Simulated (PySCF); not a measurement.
```xyz
7

O    -1.1509   -0.8516    0.0170
B     0.0540   -0.2118   -0.0460
O     0.2343    1.1403    0.1230
O     1.1461   -0.9802   -0.2941
H    -1.9014   -0.2804    0.1890
H    -0.5638    1.6439    0.2963
H     1.9447   -0.4457   -0.3206
```

Geometry: PBE0-D3(BJ)/def2-SVP.

All numbers below come from PySCF 2.14.0, density-fitted response routines, DFT single point, gas phase, functional wB97X.

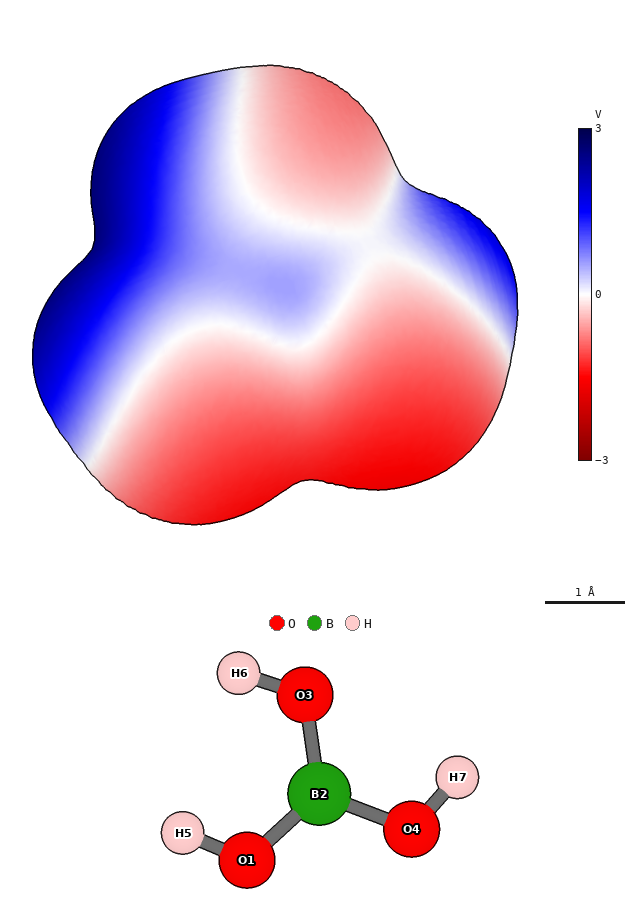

BH3O3 (SMILES OB(O)O). The electrostatic potential painted on the density surface at 0.001 e/bohr³, seen across its widest extent; the colour scale runs from red (negative) to blue (positive). The bare structure is drawn below in the same view.

Question: Which sites attract a positive test charge, and which a negative one?

Answer: A positive charge is drawn to the negative regions and a negative charge to the positive ones. The most negative region (about −1.5 V) lies over O4, the most positive (about +2.6 V) over H5 and H6. O4 is a likely acceptor of a hydrogen bond.

The PySCF run behind this (7 atoms in its input) took 7.9 s of wall time on one thread of Arm Neoverse N1, with a peak memory of 0.55 GiB. The host was shared with other jobs.
